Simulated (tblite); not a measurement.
# Run report: C3H8N2SSi, geometry relaxation (part 1 of 2)

C3H8N2SSi, computed with GFN2-xTB geometry optimisation, gas phase (tblite 0.8.0).

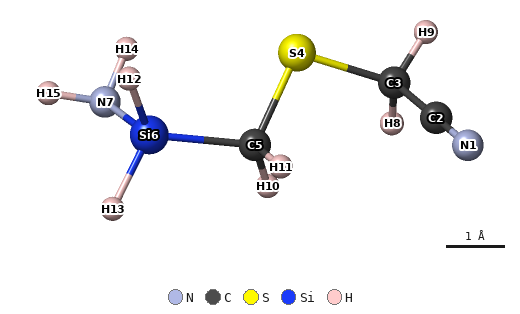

*The structure as given in the input (ball-and-stick view, seen at a tilt; atoms are numbered from 1 in the order of the input).*

### Input file
```
{"job": {"kind": "relax", "xc": "GFN2-xTB", "basis": "xTB"}, "charge": 0, "multiplicity": 1}
N     -3.601200     1.567600     0.557700
C     -3.061100     0.555800     0.492900
C     -2.343500    -0.738200     0.409100
S     -0.628200    -0.672900     0.992900
C      0.066000     0.503100    -0.199200
Si     1.908700     0.574800    -0.019800
N      2.658200    -0.933700    -0.276500
H     -2.346600    -1.090900    -0.623500
H     -2.874700    -1.487200     1.006200
H     -0.200300     0.180400    -1.213800
H     -0.368900     1.491800    -0.033100
H      2.317900     0.983000     1.345300
H      2.515200     1.507000    -0.982800
H      2.304600    -1.592000     0.418700
H      3.649600    -0.840500    -0.080100
```

The first line tells a small driver script what to run in tblite; the rest is the geometry in Å.

Launched with:
```bash
OMP_NUM_THREADS=1 python <driver script> task.json out
```

### Log
```
step      E/eV     max force
  0    -578.80671    1.893
  1    -578.89970    0.690
  2    -578.93552    0.744
  3    -578.94314    2.581
  4    -578.98772    0.685
  5    -579.01948    0.839
  6    -579.04523    0.800
  7    -579.05724    0.327
  8    -579.07094    0.299
  9    -579.08367    0.621
 10    -579.09449    0.513
 11    -579.10025    0.214
 12    -579.10377    0.139
 13    -579.10649    0.232
 14    -579.10858    0.192
 15    -579.11033    0.157
 16    -579.11184    0.129
 17    -579.11325    0.199
 18    -579.11457    0.146
 19    -579.11562    0.096
 20    -579.11637    0.078
 21    -579.11697    0.108
 22    -579.11760    0.092
 23    -579.11843    0.110
 24    -579.11956    0.141
 25    -579.12073    0.128
 26    -579.12151    0.089
 27    -579.12194    0.059
 28    -579.12226    0.085
 29    -579.12261    0.103
 30    -579.12298    0.079
 31    -579.12330    0.050
 32    -579.12357    0.047
 33    -579.12386    0.085
 34    -579.12422    0.096
 35    -579.12457    0.061
 36    -579.12482    0.045
 37    -579.12497    0.036
 38    -579.12509    0.051
 39    -579.12521    0.044
 40    -579.12531    0.029
 41    -579.12537    0.019
 42    -579.12541    0.020
 43    -579.12547    0.023
 44    -579.12555    0.026
 45    -579.12564    0.030
 46    -579.12573    0.027
 47    -579.12583    0.033
 48    -579.12594    0.030
 49    -579.12608    0.030
 50    -579.12621    0.027
 51    -579.12632    0.020
 52    -579.12639    0.019
 53    -579.12644    0.018
 54    -579.12649    0.019
 55    -579.12654    0.016
 56    -579.12660    0.020
 57    -579.12668    0.024
 58    -579.12676    0.023
 59    -579.12681    0.016
 60    -579.12684    0.011
 61    -579.12686    0.016
 62    -579.12690    0.017
 63    -579.12693    0.017
 64    -579.12696    0.016
 65    -579.12699    0.014
 66    -579.12702    0.018
 67    -579.12705    0.015
 68    -579.12707    0.010
 69    -579.12708    0.010
```

### Trajectory as extended XYZ (Å, eV, eV/Å), 32 of the 70 frames kept, from step=0 to step=69
```
15
Properties=species:S:1:pos:R:3:forces:R:3 step=0 energy=-578.80671
N    -3.6012    1.5676    0.5577    0.4650  -0.7660  -0.0590
C    -3.0611    0.5558    0.4929    0.3620  -0.5080   0.0420
C    -2.3435   -0.7382    0.4091   -1.1390   0.8500  -0.0970
S    -0.6282   -0.6729    0.9929    0.1110   0.1490   0.1130
C     0.0660    0.5031   -0.1992   -0.8800   0.0310  -0.4480
Si    1.9087    0.5748   -0.0198    1.2650   1.3290   0.4660
N     2.6582   -0.9337   -0.2765    0.2970  -0.8720   0.5250
H    -2.3466   -1.0909   -0.6235    0.0220   0.1290  -0.1530
H    -2.8747   -1.4872    1.0062    0.1040   0.1830   0.1200
H    -0.2003    0.1804   -1.2138   -0.0420  -0.0160   0.2640
H    -0.3689    1.4918   -0.0331   -0.0450  -0.1950   0.0590
H     2.3179    0.9830    1.3453   -0.3630   0.2780  -0.0730
H     2.5152    1.5070   -0.9828   -0.2350  -0.0840   0.0150
H     2.3046   -1.5920    0.4187    0.1130  -0.2270  -0.4490
H     3.6496   -0.8405   -0.0801   -0.0370  -0.2790  -0.3240
15
Properties=species:S:1:pos:R:3:forces:R:3 step=2 energy=-578.93552
N    -3.5890    1.5493    0.5563    0.4180  -0.6150  -0.0300
C    -3.0487    0.5368    0.4941   -0.3610   0.6160   0.0640
C    -2.3749   -0.7194    0.4046    0.0920  -0.4110  -0.1190
S    -0.6279   -0.6664    0.9948   -0.1590   0.1650  -0.0510
C     0.0510    0.5041   -0.2079    0.3670   0.0480   0.0750
Si    1.9429    0.6059   -0.0066    0.0500  -0.0140   0.0970
N     2.6632   -0.9461   -0.2644   -0.0540   0.2050   0.2150
H    -2.3465   -1.0848   -0.6270   -0.0480   0.1560  -0.0480
H    -2.8719   -1.4800    1.0106   -0.0260   0.1130   0.1230
H    -0.2036    0.1780   -1.2098   -0.0990  -0.1030  -0.0680
H    -0.3731    1.4876   -0.0308   -0.1610  -0.0030   0.0370
H     2.3059    0.9954    1.3472   -0.1870   0.3980   0.2970
H     2.5093    1.5074   -0.9858   -0.0020   0.1760  -0.2310
H     2.3056   -1.6075    0.4096    0.0010  -0.3830  -0.1410
H     3.6533   -0.8524   -0.0908    0.1690  -0.3490  -0.2190
15
Properties=species:S:1:pos:R:3:forces:R:3 step=4 energy=-578.98772
N    -3.5751    1.5348    0.5556   -0.0740   0.3480   0.0510
C    -3.0436    0.5265    0.4962   -0.1560   0.1050  -0.0250
C    -2.3897   -0.7255    0.3965    0.5660  -0.3850   0.0330
S    -0.6358   -0.6544    0.9934   -0.1020   0.0540  -0.0140
C     0.0601    0.5072   -0.2096    0.3040   0.0740   0.0210
Si    1.9658    0.6231    0.0060   -0.3090  -0.2530  -0.0190
N     2.6637   -0.9421   -0.2469    0.0360   0.2160   0.2160
H    -2.3490   -1.0735   -0.6320   -0.0880  -0.0190  -0.2170
H    -2.8718   -1.4703    1.0195   -0.1280  -0.1210   0.1470
H    -0.2103    0.1715   -1.2104    0.0420  -0.0150   0.0720
H    -0.3835    1.4849   -0.0277   -0.0450  -0.0400  -0.0320
H     2.2893    1.0230    1.3633   -0.1200   0.3990   0.3060
H     2.5055    1.5163   -0.9991    0.0260   0.1260  -0.1600
H     2.3060   -1.6364    0.3976    0.0300  -0.1600  -0.1930
H     3.6640   -0.8772   -0.1082    0.0180  -0.3300  -0.1850
15
Properties=species:S:1:pos:R:3:forces:R:3 step=7 energy=-579.05724
N    -3.5588    1.5385    0.5593    0.1710  -0.2250   0.0170
C    -3.0456    0.5161    0.4952   -0.1400   0.2940  -0.0320
C    -2.3769   -0.7472    0.3897   -0.1000   0.1780   0.0130
S    -0.6456   -0.6363    0.9947    0.1890  -0.0940   0.0870
C     0.0824    0.5157   -0.2113   -0.1870  -0.0620   0.0830
Si    1.9787    0.6379    0.0273   -0.0360   0.0530   0.1010
N     2.6703   -0.9264   -0.2032    0.0360  -0.0010   0.0470
H    -2.3607   -1.0643   -0.6567   -0.0430  -0.1370   0.0820
H    -2.8787   -1.4689    1.0395    0.0970  -0.0650  -0.1590
H    -0.2106    0.1633   -1.2016    0.1770   0.0290   0.0520
H    -0.3972    1.4770   -0.0288    0.1020   0.0390  -0.0880
H     2.2521    1.0975    1.4027   -0.1310   0.2030  -0.1510
H     2.4988    1.5320   -1.0229   -0.0730  -0.1670   0.1910
H     2.3090   -1.6862    0.3602   -0.0330   0.0670  -0.1420
H     3.6785   -0.9408   -0.1500   -0.0290  -0.1140  -0.1020
15
Properties=species:S:1:pos:R:3:forces:R:3 step=9 energy=-579.08367
N    -3.5461    1.5418    0.5642   -0.2130   0.4720   0.0420
C    -3.0495    0.5187    0.4906    0.3570  -0.5070  -0.0300
C    -2.3748   -0.7454    0.3877   -0.1310   0.0850  -0.0210
S    -0.6364   -0.6356    1.0020   -0.0790  -0.0840  -0.0240
C     0.0818    0.5148   -0.2032    0.0120  -0.0570   0.1030
Si    1.9780    0.6460    0.0462    0.0330  -0.0270   0.0800
N     2.6773   -0.9154   -0.1773   -0.0420   0.0190  -0.0470
H    -2.3706   -1.0718   -0.6614    0.0370  -0.0530   0.2260
H    -2.8742   -1.4743    1.0355    0.1160   0.0230  -0.1690
H    -0.1947    0.1611   -1.1933    0.1210  -0.0430  -0.0460
H    -0.3954    1.4772   -0.0372    0.0400   0.0890  -0.0220
H     2.2215    1.1552    1.4106   -0.0870   0.1170  -0.1660
H     2.4894    1.5256   -1.0184   -0.0450  -0.1430   0.1750
H     2.3067   -1.7062    0.3288   -0.1210   0.0580  -0.0400
H     3.6826   -0.9837   -0.1808    0.0010   0.0510  -0.0620
15
Properties=species:S:1:pos:R:3:forces:R:3 step=11 energy=-579.10025
N    -3.5389    1.5500    0.5689   -0.0500   0.1200  -0.0010
C    -3.0472    0.5217    0.4871    0.1660  -0.1090   0.0460
C    -2.3756   -0.7397    0.3872    0.0110  -0.0500  -0.0010
S    -0.6331   -0.6428    1.0060   -0.1970  -0.0100  -0.0820
C     0.0801    0.5107   -0.1916    0.1100   0.0120  -0.0150
Si    1.9737    0.6460    0.0624    0.0330  -0.0810   0.0390
N     2.6808   -0.9077   -0.1655   -0.0770  -0.0200  -0.0740
H    -2.3745   -1.0834   -0.6517    0.0850   0.0090   0.0470
H    -2.8647   -1.4801    1.0215   -0.0080   0.0010   0.0100
H    -0.1736    0.1582   -1.1890    0.0640  -0.0670  -0.0100
H    -0.3889    1.4823   -0.0452    0.0070  -0.0130   0.0390
H     2.1975    1.1991    1.4033   -0.0320   0.0930  -0.0060
H     2.4810    1.5105   -1.0020    0.0240  -0.0160   0.0210
H     2.2969   -1.7109    0.3062   -0.1380   0.0060   0.0160
H     3.6821   -1.0058   -0.2033    0.0020   0.1240  -0.0310
15
Properties=species:S:1:pos:R:3:forces:R:3 step=13 energy=-579.10649
N    -3.5363    1.5530    0.5698    0.1210  -0.1790  -0.0160
C    -3.0400    0.5239    0.4893   -0.0820   0.2120   0.0440
C    -2.3762   -0.7394    0.3874    0.0150  -0.0390   0.0060
S    -0.6422   -0.6466    1.0027    0.0170   0.0220  -0.0070
C     0.0840    0.5093   -0.1889    0.0090  -0.0140  -0.0310
Si    1.9739    0.6416    0.0695    0.0040   0.0000   0.0070
N     2.6778   -0.9086   -0.1683   -0.0640  -0.0470  -0.0600
H    -2.3700   -1.0876   -0.6456    0.0480   0.0080  -0.1020
H    -2.8621   -1.4826    1.0169   -0.0720  -0.0250   0.0800
H    -0.1619    0.1535   -1.1881    0.0500  -0.0360   0.0150
H    -0.3852    1.4830   -0.0455    0.0200  -0.0660   0.0260
H     2.1889    1.2167    1.3988   -0.0060   0.0770   0.0640
H     2.4801    1.5035   -0.9939    0.0460   0.0210  -0.0280
H     2.2848   -1.7094    0.3008   -0.0640  -0.0060   0.0040
H     3.6800   -1.0024   -0.2110   -0.0440   0.0720  -0.0030
15
Properties=species:S:1:pos:R:3:forces:R:3 step=16 energy=-579.11184
N    -3.5273    1.5537    0.5706    0.0190   0.0780   0.0220
C    -3.0325    0.5262    0.4939    0.0040  -0.1220  -0.0410
C    -2.3780   -0.7441    0.3865   -0.0080   0.0000  -0.0070
S    -0.6464   -0.6469    1.0008    0.1030  -0.0310   0.0650
C     0.0898    0.5055   -0.1885   -0.0130  -0.0470   0.0230
Si    1.9770    0.6416    0.0786   -0.0110   0.0720   0.0020
N     2.6676   -0.9127   -0.1746   -0.0550   0.0380  -0.0170
H    -2.3617   -1.0882   -0.6508   -0.0160   0.0240   0.0050
H    -2.8676   -1.4848    1.0215   -0.0170   0.0320  -0.0210
H    -0.1461    0.1441   -1.1867    0.0230  -0.0150  -0.0180
H    -0.3811    1.4762   -0.0431    0.0010  -0.0210  -0.0180
H     2.1781    1.2454    1.4033    0.0100  -0.0090  -0.0160
H     2.4844    1.5001   -0.9908    0.0360  -0.0040   0.0100
H     2.2679   -1.7121    0.2936    0.0200   0.0180  -0.0170
H     3.6717   -0.9961   -0.2203   -0.0930  -0.0130   0.0270
15
Properties=species:S:1:pos:R:3:forces:R:3 step=18 energy=-579.11457
N    -3.5182    1.5556    0.5725    0.0010   0.0770   0.0180
C    -3.0315    0.5243    0.4935    0.0630  -0.1270  -0.0360
C    -2.3781   -0.7469    0.3861    0.0450   0.0080   0.0120
S    -0.6397   -0.6499    1.0052   -0.0550  -0.0460   0.0060
C     0.0915    0.4995   -0.1865    0.0340  -0.0080   0.0140
Si    1.9765    0.6466    0.0832   -0.0150   0.0450  -0.0020
N     2.6562   -0.9113   -0.1803   -0.0460   0.0680   0.0070
H    -2.3583   -1.0872   -0.6542   -0.0140   0.0210   0.0770
H    -2.8727   -1.4844    1.0227    0.0210   0.0340  -0.0600
H    -0.1349    0.1377   -1.1868   -0.0040  -0.0240  -0.0030
H    -0.3783    1.4701   -0.0435   -0.0360  -0.0080  -0.0250
H     2.1734    1.2605    1.4048    0.0170  -0.0330  -0.0270
H     2.4902    1.4980   -0.9882    0.0310   0.0080   0.0080
H     2.2597   -1.7116    0.2885   -0.0020   0.0130  -0.0070
H     3.6597   -0.9930   -0.2228   -0.0400  -0.0290   0.0170
15
Properties=species:S:1:pos:R:3:forces:R:3 step=20 energy=-579.11637
N    -3.5100    1.5567    0.5744    0.0410  -0.0520  -0.0030
C    -3.0298    0.5215    0.4915    0.0270   0.0730   0.0100
C    -2.3753   -0.7478    0.3869    0.0430   0.0050   0.0130
S    -0.6374   -0.6553    1.0085   -0.0640  -0.0140  -0.0310
C     0.0932    0.4947   -0.1848    0.0000   0.0140  -0.0040
Si    1.9746    0.6523    0.0848   -0.0090   0.0150  -0.0130
N     2.6452   -0.9071   -0.1854    0.0080   0.0090   0.0250
H    -2.3563   -1.0857   -0.6522    0.0040  -0.0090   0.0210
H    -2.8751   -1.4826    1.0198    0.0140  -0.0130  -0.0230
H    -0.1277    0.1323   -1.1869   -0.0140  -0.0280   0.0270
H    -0.3783    1.4651   -0.0453   -0.0540  -0.0200  -0.0200
H     2.1733    1.2654    1.4035    0.0220  -0.0140   0.0160
H     2.4968    1.4970   -0.9857    0.0260   0.0330  -0.0110
H     2.2539   -1.7083    0.2864   -0.0380   0.0200  -0.0050
H     3.6486   -0.9902   -0.2215   -0.0070  -0.0210  -0.0020
15
Properties=species:S:1:pos:R:3:forces:R:3 step=22 energy=-579.11760
N    -3.5033    1.5566    0.5757    0.0230  -0.0150  -0.0060
C    -3.0247    0.5211    0.4908    0.0200   0.0850   0.0280
C    -2.3714   -0.7480    0.3880   -0.0190  -0.0020  -0.0120
S    -0.6398   -0.6593    1.0087    0.0520   0.0080  -0.0010
C     0.0941    0.4925   -0.1840   -0.0440   0.0040  -0.0020
Si    1.9736    0.6575    0.0850    0.0060   0.0040  -0.0110
N     2.6386   -0.9034   -0.1865    0.0330  -0.0250   0.0260
H    -2.3549   -1.0851   -0.6496    0.0120  -0.0290  -0.0450
H    -2.8756   -1.4820    1.0165    0.0020  -0.0350   0.0130
H    -0.1247    0.1267   -1.1852   -0.0120  -0.0250   0.0190
H    -0.3828    1.4606   -0.0478   -0.0530  -0.0130  -0.0150
H     2.1748    1.2674    1.4041    0.0190  -0.0030   0.0230
H     2.5027    1.4992   -0.9852    0.0100   0.0310  -0.0030
H     2.2475   -1.7053    0.2846   -0.0550   0.0290  -0.0040
H     3.6415   -0.9905   -0.2210    0.0080  -0.0110  -0.0100
15
Properties=species:S:1:pos:R:3:forces:R:3 step=24 energy=-579.11956
N    -3.4900    1.5586    0.5777   -0.0220   0.1150   0.0050
C    -3.0124    0.5240    0.4918    0.0350  -0.0580   0.0170
C    -2.3664   -0.7492    0.3882   -0.0680  -0.0130  -0.0370
S    -0.6397   -0.6654    1.0093    0.1340   0.0050   0.0440
C     0.0932    0.4894   -0.1823   -0.0300  -0.0010  -0.0020
Si    1.9729    0.6673    0.0857    0.0150  -0.0080   0.0030
N     2.6299   -0.8977   -0.1840    0.0230  -0.0110   0.0110
H    -2.3518   -1.0863   -0.6494    0.0150  -0.0190  -0.0600
H    -2.8760   -1.4838    1.0121    0.0030  -0.0160   0.0260
H    -0.1202    0.1140   -1.1805   -0.0090  -0.0190  -0.0160
H    -0.3962    1.4517   -0.0539   -0.0420   0.0080  -0.0070
H     2.1769    1.2746    1.4081    0.0060  -0.0120  -0.0170
H     2.5133    1.5058   -0.9850   -0.0280   0.0050   0.0330
H     2.2309   -1.6998    0.2794   -0.0580   0.0300   0.0050
H     3.6312   -0.9953   -0.2233    0.0260  -0.0060  -0.0050
15
Properties=species:S:1:pos:R:3:forces:R:3 step=27 energy=-579.12194
N    -3.4712    1.5658    0.5806    0.0460  -0.0040   0.0030
C    -2.9973    0.5283    0.4947   -0.0220  -0.0310  -0.0040
C    -2.3633   -0.7519    0.3861    0.0240  -0.0060   0.0030
S    -0.6298   -0.6733    1.0132   -0.0120   0.0070  -0.0080
C     0.0903    0.4858   -0.1810    0.0230   0.0060  -0.0200
Si    1.9718    0.6779    0.0867   -0.0080  -0.0150   0.0080
N     2.6207   -0.8907   -0.1807    0.0000   0.0080  -0.0100
H    -2.3461   -1.0895   -0.6534    0.0140   0.0230   0.0060
H    -2.8757   -1.4874    1.0082    0.0120   0.0220   0.0110
H    -0.1149    0.0963   -1.1760   -0.0040   0.0030  -0.0190
H    -0.4168    1.4409   -0.0625   -0.0040  -0.0050  -0.0010
H     2.1805    1.2815    1.4102   -0.0080  -0.0090  -0.0210
H     2.5231    1.5144   -0.9801   -0.0500   0.0030   0.0320
H     2.2039   -1.6886    0.2738   -0.0190   0.0150   0.0060
H     3.6202   -1.0016   -0.2256    0.0100  -0.0170   0.0150
15
Properties=species:S:1:pos:R:3:forces:R:3 step=29 energy=-579.12261
N    -3.4645    1.5675    0.5812    0.0650  -0.0800  -0.0020
C    -2.9967    0.5267    0.4952   -0.0250   0.0620  -0.0020
C    -2.3619   -0.7528    0.3856    0.0380   0.0010   0.0180
S    -0.6269   -0.6739    1.0137   -0.0440   0.0150  -0.0320
C     0.0906    0.4857   -0.1827   -0.0110  -0.0060  -0.0130
Si    1.9710    0.6778    0.0870   -0.0170  -0.0100  -0.0020
N     2.6198   -0.8897   -0.1814    0.0040  -0.0140  -0.0080
H    -2.3436   -1.0885   -0.6544    0.0110   0.0140   0.0130
H    -2.8745   -1.4866    1.0089    0.0120   0.0010   0.0060
H    -0.1148    0.0937   -1.1772    0.0020   0.0120  -0.0050
H    -0.4209    1.4389   -0.0640    0.0150  -0.0140  -0.0070
H     2.1812    1.2803    1.4082   -0.0080   0.0050   0.0200
H     2.5200    1.5162   -0.9760   -0.0300   0.0280  -0.0070
H     2.1972   -1.6843    0.2740    0.0030   0.0060  -0.0020
H     3.6196   -1.0032   -0.2240   -0.0140  -0.0200   0.0210
15
Properties=species:S:1:pos:R:3:forces:R:3 step=31 energy=-579.12330
N    -3.4516    1.5688    0.5825    0.0150  -0.0140   0.0020
C    -2.9931    0.5245    0.4954    0.0250   0.0430   0.0000
C    -2.3579   -0.7542    0.3858   -0.0060   0.0020   0.0070
S    -0.6259   -0.6743    1.0128   -0.0020   0.0050  -0.0070
C     0.0905    0.4845   -0.1851   -0.0320  -0.0180   0.0000
Si    1.9693    0.6792    0.0882   -0.0090   0.0030  -0.0060
N     2.6172   -0.8882   -0.1817   -0.0050  -0.0180  -0.0060
H    -2.3395   -1.0863   -0.6549    0.0060  -0.0110   0.0040
H    -2.8723   -1.4856    1.0096    0.0120  -0.0250   0.0010
H    -0.1134    0.0892   -1.1786    0.0060   0.0140  -0.0100
H    -0.4269    1.4344   -0.0673    0.0270   0.0020  -0.0140
H     2.1805    1.2822    1.4083   -0.0120   0.0040   0.0320
H     2.5156    1.5214   -0.9719   -0.0180   0.0350  -0.0250
H     2.1867   -1.6791    0.2725    0.0130  -0.0100  -0.0040
H     3.6163   -1.0085   -0.2217   -0.0200  -0.0120   0.0250
15
Properties=species:S:1:pos:R:3:forces:R:3 step=33 energy=-579.12386
N    -3.4393    1.5705    0.5842   -0.0310   0.0790   0.0070
C    -2.9869    0.5245    0.4956    0.0560  -0.0350   0.0040
C    -2.3547   -0.7555    0.3864   -0.0320  -0.0030  -0.0080
S    -0.6251   -0.6750    1.0120    0.0320  -0.0140   0.0230
C     0.0888    0.4820   -0.1868    0.0070  -0.0050   0.0010
Si    1.9674    0.6815    0.0892    0.0060   0.0130  -0.0030
N     2.6137   -0.8871   -0.1818   -0.0220   0.0060  -0.0050
H    -2.3357   -1.0854   -0.6549    0.0000  -0.0230   0.0000
H    -2.8695   -1.4868    1.0099    0.0070  -0.0240  -0.0050
H    -0.1113    0.0855   -1.1802    0.0000   0.0050  -0.0190
H    -0.4308    1.4303   -0.0716    0.0200   0.0220  -0.0120
H     2.1786    1.2857    1.4109   -0.0190  -0.0140   0.0010
H     2.5111    1.5286   -0.9701   -0.0230   0.0150  -0.0090
H     2.1777   -1.6759    0.2701    0.0020  -0.0240   0.0020
H     3.6116   -1.0148   -0.2188   -0.0030   0.0030   0.0230
```

The GFN2-xTB geometry optimisation behind this (15 atoms in its input) took 0.56 s of wall time on one thread of Intel Xeon Platinum 8375C, with a peak memory of 0.18 GiB. The host was shared with other jobs.
